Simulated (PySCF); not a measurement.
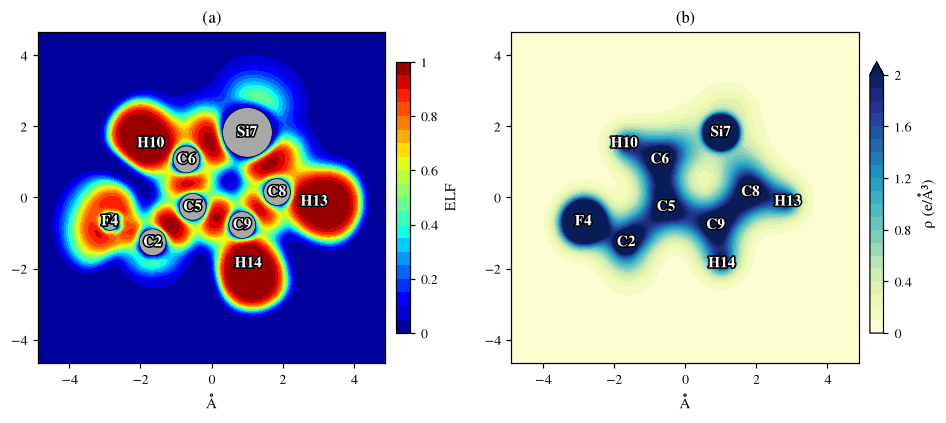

The picture shows: C5H5F3Si (SMILES FC(F)(F)C1=C[SiH2]C=C1). (a) ELF; (b) total electron density on the plane of atoms C9, C8 and H13. Grey discs cover the atomic cores in the ELF map.

Geometry: PBE0-D3(BJ)/def2-SVP.

Method: PBE0/def2-SVPD, SCF density, gas phase (PySCF 2.14.0).

```xyz
14

F     2.3669    0.0413    1.5587
C     2.0666    0.2103    0.2652
F     2.7103   -0.7478   -0.4125
F     2.5645    1.3841   -0.1173
C     0.5845    0.1168    0.0454
C    -0.1611    1.1024   -0.4919
Si   -1.9298    0.4717   -0.5243
C    -1.4414   -1.1699    0.2364
C    -0.1103   -1.1312    0.4446
H     0.2772    2.0507   -0.8062
H    -2.8548    1.2856    0.3200
H    -2.4948    0.3665   -1.9029
H    -2.0448   -2.0414    0.4968
H     0.4646   -1.9537    0.8826
```

> Interpret the plot.

- The section cuts through C, F, Si and H sites.
- C–F (1.33 Å): the density is about 2.4 e/Å³ at the midpoint; the ELF peaks at about 0.85 between the atoms; a shared but strongly polarised pair.
- C–C (1.35 Å): ρ is about 2.2 e/Å³ halfway; the ELF peaks at about 0.90 between the atoms, as expected for localised, covalent bonding.
- C–Si (1.87 Å): ρ at the midpoint is about 0.95 e/Å³; the ELF peaks at about 0.95 between the atoms (localised, covalent bonding).
- C–H (1.09 Å): ρ at the midpoint is about 1.9 e/Å³; the ELF climbs to about 1 towards the hydrogen, as it does in any bond to H (a covalent bond by its length).
- C–C (1.48 Å): ρ is about 1.8 e/Å³ halfway; the ELF peaks at about 0.95 between the atoms; localised, covalent bonding.
- The ELF also peaks beside F4, away from the bonds: lone-pair regions.

Run time: the TDDFT PBE0/def2-SVPD run behind this (14 atoms in its input) took 1.8 min on one thread of Arm Neoverse V2, with a peak memory of 1.1 GiB. The host was shared with other jobs, which can slow a run.
